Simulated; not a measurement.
# C(111) with CF3 on 25 % of the top atoms and H on the rest: bands and core levels, part 3 of 3

Aim: core-level components, unfolded bands and work function of C(111) with CF3 on 25 % of the top atoms and H on the rest.

DFT, PBE, plane-wave PAW, default files, scalar-relativistic.

So far, gap on the k-mesh (eV): step 2 (bands by layer) 2.93.

## Step 3: Core levels by total-energy differences

XPS shifts tell sites apart. Each chosen atom gets a core hole in a self-consistent pass of its own.

File input.yaml:

```yaml
crystal:
  lattice:
    - [5.044499777, 0.0, 0.0]
    - [2.5222498885, 4.3686649563, 0.0]
    - [0.0, 0.0, 21.6679089229]
  atoms:
    - { symbol: F, position: [0.1398265082, 0.1429838607, 0.6930974094] }
    - { symbol: F, position: [0.7171896312, 0.1398265082, 0.6930974094] }
    - { symbol: F, position: [0.1429838607, 0.7171896312, 0.6930974094] }
    - { symbol: C_h, position: [0.0, 0.0, 0.6667640436] }
    - { symbol: H, position: [0.5025195037, -0.0055551095, 0.6365014203] }
    - { symbol: H, position: [-0.0055551095, 0.5030356057, 0.6365014203] }
    - { symbol: H, position: [0.5030356057, 0.5025195037, 0.6365014203] }
    - { symbol: C_h, position: [0.0, 0.0, 0.5911704462] }
    - { symbol: C, position: [0.5003765313, -0.0009529406, 0.5864523946] }
    - { symbol: C, position: [-0.0009529406, 0.5005764093, 0.5864523946] }
    - { symbol: C, position: [0.5005764093, 0.5003765313, 0.5864523946] }
    - { symbol: C, position: [0.8334713338, 0.3331450666, 0.5650157985] }
    - { symbol: C, position: [0.3333333333, 0.3333333333, 0.5641784671] }
    - { symbol: C, position: [0.8333835996, 0.8334713338, 0.5650157985] }
    - { symbol: C, position: [0.3331450666, 0.8333835996, 0.5650157985] }
    - { symbol: C, position: [0.8347049774, 0.3306664346, 0.4932814481] }
    - { symbol: C, position: [0.3333333333, 0.3333333333, 0.4928760403] }
    - { symbol: C, position: [0.834628588, 0.8347049774, 0.4932814481] }
    - { symbol: C, position: [0.3306664346, 0.834628588, 0.4932814481] }
    - { symbol: C_h, position: [0.1666232507, 0.1665507523, 0.4692527426] }
    - { symbol: C, position: [0.6668259969, 0.1666232507, 0.4692527426] }
    - { symbol: C, position: [0.1665507523, 0.6668259969, 0.4692527426] }
    - { symbol: C, position: [0.6666666667, 0.6666666667, 0.4699990924] }
    - { symbol: C, position: [0.1666666667, 0.1666666667, 0.398047275] }
    - { symbol: C, position: [0.6666666667, 0.1666666667, 0.398047275] }
    - { symbol: C, position: [0.1666666667, 0.6666666667, 0.398047275] }
    - { symbol: C, position: [0.6666666667, 0.6666666667, 0.398047275] }
    - { symbol: C, position: [0.0, 0.0, 0.374286233] }
    - { symbol: C, position: [0.5, 0.0, 0.374286233] }
    - { symbol: C, position: [0.0, 0.5, 0.374286233] }
    - { symbol: C, position: [0.5, 0.5, 0.374286233] }
    - { symbol: H, position: [0.0, 0.0, 0.323058401] }
    - { symbol: H, position: [0.5, 0.0, 0.323058401] }
    - { symbol: H, position: [0.0, 0.5, 0.323058401] }
    - { symbol: H, position: [0.5, 0.5, 0.323058401] }
kpoints:
  mp_grid: { grid: [6, 6, 1] }
scf:
  occupations: { method: fermi_dirac, width: 0.02 }
  n_extra_bands: 25
hamiltonian:
  xc: pbe
  pseudopotentials: { kind: paw }
output:
  forces: true
  write_potential: true
  volumetric_format: []
  core_levels:
    shells: { C_h: "1s" }
    counted_from: conduction_bottom
    add_spin: false
efield:
  axis: 3
  dipole_correction: true
```

On the command line:

```console
$ dft run input.yaml --threads 4 --pin off --max-ram 11264MiB --backend cpu --events-out ev --progress --plain --runs-dir out
```

Numbers of over 12 decimals in the logs are rounded to 6 here.

The program printed:

```text
[...]
Crystal: 35 atoms, lattice volume = 477.512 Å³
Basis set: ecut = 420 eV, 9415 PW (Γ), exchange–correlation on 72×72×300 points (8 copies of the dense FFT grid, shifted against one another)
Bands: 89, of which v1, the nominal top of the filled ones, is band 64 counted from 1 (63 counted from 0)
Symmetry: 1 space group operations
[...]
k-points: 20 of 36 (time reversal used)
[...]
SCF iter   1: F=—  HF=-8806.157758 eV  |F-HF|=—  |Δ(HF+E_count)|=         —  Δρ=3.95e-3  dr2=1.20e-1  ethr=1.77e-3  p=-0.050 e·Å  D=-1.88e-2 V/Å  ΔV_dip=0.41 eV  dr2_dipole=2.96e-2  V_vac-E_F(+/−)=3.28/2.87 eV  ⟨swp⟩=15.4  Hψ=14282  notcnv=0  defer=162
[...]
SCF iter   8: F=-8806.136342 eV  HF=-8806.136342 eV  |F-HF|=8.18e-9  |Δ(HF+E_count)|=   1.06e-7  Δρ=2.43e-6  dr2=2.29e-8  ethr=7.81e-11  p=-0.185 e·Å  D=-7.01e-2 V/Å  ΔV_dip=1.52 eV  dr2_dipole=7.79e-10  V_vac-E_F(+/−)=3.77/2.25 eV  ⟨swp⟩=29.8  Hψ=20617  notcnv=0
SCF 1 converged in 8 iterations: F = -8806.136342 eV  dr2 = 2.29e-8
[...]
── core hole 1/3: 1s of C_h 3 ──
── 1s of C_h 3: 292.362 eV over the cell without the hole, in 25 iterations ──
── core hole 2/3: 1s of C_h 7 ──
── 1s of C_h 7: 288.039 eV over the cell without the hole, in 20 iterations ──
── core hole 3/3: 1s of C_h 19 ──
── 1s of C_h 19: 287.463 eV over the cell without the hole, in 20 iterations ──
SCF converged after 8 iterations
Free energy (F): -8806.136342 eV
[...]
Internal energy: -8806.136342 eV  (E = F + TS)
E sigma→0 (E₀):  -8806.136342 eV
Fermi energy:    2.981827 eV
Dipole field:    D = -0.070104 V/Å  (p = -0.184997 e·Å, saw-weighted, corrected)
Work function:   Φ+ = 3.7717 eV   Φ− = 2.2530 eV
[...]
--- Forces (eV/Å), atoms counted from 1 ---
  atom   1  F       0.00398254    -0.00225795     0.00988400
  atom   2  F      -0.00003601     0.00457774     0.00988404
  atom   3  F      -0.00394645    -0.00231901     0.00988371
  atom   4  C_h    -0.00000041     0.00000057    -0.02485390
  atom   5  H       0.00034815     0.00172843    -0.00363994
  atom   6  H       0.00132272    -0.00116575    -0.00364000
  atom   7  H      -0.00167087    -0.00056276    -0.00363978
  atom   8  C_h     0.00000004    -0.00000004    -0.00780875
  atom   9  C       0.00363175    -0.02022282    -0.01050278
  atom  10  C      -0.01932936     0.00696647    -0.01050256
  atom  11  C       0.01569751     0.01325710    -0.01050258
  atom  12  C       0.00259592    -0.01181785     0.00563881
  atom  13  C      -0.00000012    -0.00000028     0.00485930
  atom  14  C       0.00893626     0.00815662     0.00563839
  atom  15  C      -0.01153212     0.00366057     0.00563825
  atom  16  C      -0.00070002     0.01047985     0.00812292
  atom  17  C       0.00000001     0.00000019     0.01054061
  atom  18  C      -0.00872570    -0.00584589     0.00812303
  atom  19  C       0.00942581    -0.00463336     0.00812312
  atom  20  C_h    -0.00170637     0.00346460    -0.01418253
  atom  21  C      -0.00214734    -0.00321046    -0.01418244
  atom  22  C       0.00385386    -0.00025475    -0.01418248
  atom  23  C       0.00000004     0.00000008    -0.01025129
  atom  24  C      -0.02877692    -0.01852074    -0.95138130
  atom  25  C       0.03042811    -0.01566083    -0.95138125
  atom  26  C      -0.00165114     0.03418242    -0.95138137
  atom  27  C       0.00000001     0.00000037    -0.68132973
  atom  28  C       0.00000010    -0.00000027     0.73359957
  atom  29  C      -0.00003226     0.00324845     0.80106334
  atom  30  C       0.00282954    -0.00159662     0.80106340
  atom  31  C      -0.00279733    -0.00165232     0.80106340
  atom  32  H       0.00000002    -0.00000002     0.10762830
  atom  33  H       0.00017742    -0.00640253     0.11092579
  atom  34  H      -0.00563347     0.00304759     0.11092568
  atom  35  H       0.00545603     0.00335495     0.11092562
  max |Σ_I F_I| component: 1.69e-4 eV/Å
--- Band table (eV; the first three rows and the last of 20) ---
  k-point 0: bands = [... 60 lower, 0.4528, 0.4528, 1.5122, 1.5122, 4.4377, 5.8933, 6.2777, 6.9641, ... 21 higher]
  k-point 1: bands = [... 60 lower, 0.1424, 0.2145, 0.7994, 1.2529, 4.6031, 6.1081, 6.4074, 6.7338, ... 21 higher]
  k-point 2: bands = [... 60 lower, -0.8290, -0.5937, 0.0986, 0.5986, 5.0830, 6.4922, 6.7283, 6.8351, ... 21 higher]
  k-point 19: bands = [... 60 lower, -0.4395, -0.2491, -0.1978, -0.1418, 5.8320, 5.8374, 6.7828, 7.3040, ... 21 higher]
--- Core levels from the conduction bottom, as differences alone (as output.core_levels.counted_from types it; a hole's nearest image at 5.0 Å) ---
  the holes have no spin, as output.core_levels.add_spin types it
  atom         alike  shell      binding/eV   shift/eV difference/eV images/eV   SCF
  C_h 3            1     1s               –     +0.000       292.362         –    25
  C_h 7            1     1s               –     -4.323       288.039         –    20
  C_h 19           1     1s               –     -4.900       287.463         –    20
  the dataset of C_h with a 1s hole: scattering error 0.003 eV (0.001 eV in the local channel); free atom: scalar-relativistic, large and small components
```

It took 5.8 min on 4 threads of Arm Neoverse N1, shared host; peak memory 1.5 GiB; 23 min of CPU time.

Numbers from this step:

| Property | Result |
| --- | --- |
| symmetry operations | 1 |

Each level is the free energy with the hole less that without it. The electron stays in the lowest empty state, so these are excitation energies, not binding energies. The hole's nearest image is 5.0 Å away, and the holes carry no spin, so absolute levels are rough.

| atom | region | shell | level (eV) | shift (eV) | j lines (eV) | doubts |
| --- | --- | --- | --- | --- | --- | --- |
| C4 | adsorbate | 1s | 292.36 | +4.90 | - | - |
| C8 | layer 1 | 1s | 288.04 | +0.58 | - | - |
| C20 | middle | 1s | 287.46 | +0.00 | - | - |

Shifts count from the last listed atom of each element. With the electron kept in the cell, its attraction to the hole differs by site and enters these shifts.

The C 1s lines of the listed atoms alone (other atoms of the cell aren't counted), as Gaussians 0.8 eV wide, no depth weighting. Table of intensity by C 1s level; read off at these points:

| C 1s level (eV) | intensity (%) |
| --- | --- |
| 286.00 | 0.00682 |
| 286.50 | 1.30 |
| 287.00 | 29.0 |
| 287.50 | 91.5 |
| 287.75 | 100.0 |
| 288.00 | 91.6 |
| 288.50 | 29.2 |
| 289.00 | 1.32 |
| 289.50 | 0.00692 |
| 290.00 | 0 |
| 290.50 | 0 |
| 291.00 | 0.0235 |
| 291.50 | 2.87 |
| 292.00 | 40.6 |
| 292.38 | 71.5 |
| 292.50 | 66.0 |
| 293.00 | 12.3 |
| 293.50 | 0.264 |

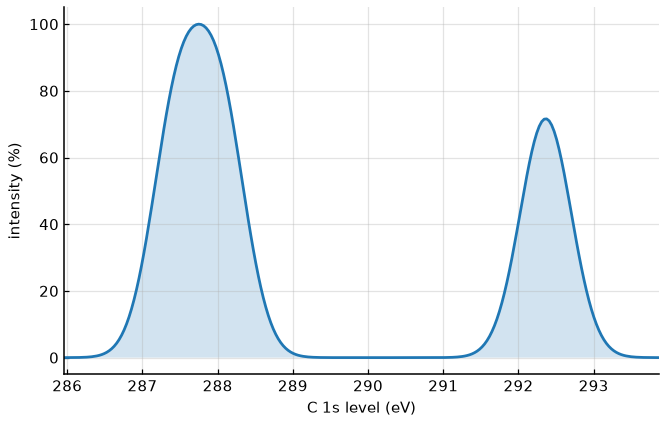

Intensity against C 1s level.

## Step 4: Results

```json
{
  "ionisation potential": "5.24 eV (upper face; lower face 3.72 eV)",
  "electron affinity (Kohn–Sham)": "2.32 eV (slab's lowest empty level against the upper vacuum)",
  "C core shifts among the listed atoms, from the last listed one": "+0.00 to +4.90 eV"
}
```

What this shows: The valence top of C(111) with CF3 on 25 % of the top atoms and H on the rest lies 5.24 eV (upper face; lower face 3.72 eV) below the vacuum and the lowest empty level 2.32 eV below the vacuum of the upper face. That empty level sits on the lower face (86 % of its weight), so it is a surface level and no edge of the bulk's conduction band; it lies 0.80 eV below the vacuum of that face. Only the strongest levels a point were stored, too few to count surface states. The upper face's value lies 1.52 eV above that of the hydrogen-covered lower face; the difference is the dipole step of the groups. Core shifts: C +0.00 to +4.90 eV. Among the sites run, the most bound C 1s level is that of C4 (adsorbate), bonded to 3 F and 1 C; the least bound, 4.90 eV shallower, that of C20 (middle), bonded to 4 C. That is the order that electronegative neighbours give as a rule, though screening of the hole enters too. These are excitation energies with the electron kept in the cell, so its attraction to the hole, which differs by site, enters the order. At 21.2 eV the valence spectrum has its highest listed peaks within 10.8 eV at 2.9 eV (C 2p), 4.1 eV (C 2p), 4.8 eV (C 2p), 5.5 eV (C 2p) and 6.8 eV (C 2p). At 1486.7 eV the valence spectrum has its highest listed peaks within 28.1 eV at 10.1 eV (mixed, F 2s leading), 13.2 eV (C 2s), 14.6 eV (C 2s), 15.7 eV (C 2s) and 26.2 eV (F 2s). The shell named is the one with most of the intensity, cross sections included, not always the one with most states there. In the main run, from 1486.7 eV towards hard X-rays the F 2s share grows by 8 points, as its cross section falls more slowly with photon energy than those of the shells it gains on. The slab's own atoms span 4.7 Å, so bulk bands appear as a few quantum-well levels, and states of the two faces can mix. The affinity uses the Kohn–Sham gap, which is too small, so the true affinity is lower and the true ionisation potential usually higher.

[Logs are printed without paths, hosts, clocks, repeated set-up lines and the standing remarks that a program may print on its own settings, such as how far it seeks lower states.]

[Hosts, paths, dates, database ids (printed as entryN), source tags and the programs' standing remarks are cut or masked in the printed files.]

[Maps of the electrostatic potential energy from the program leave out the sawtooth potential of an applied field or a dipole correction, so their vacuum need not be flat; work functions include it.]
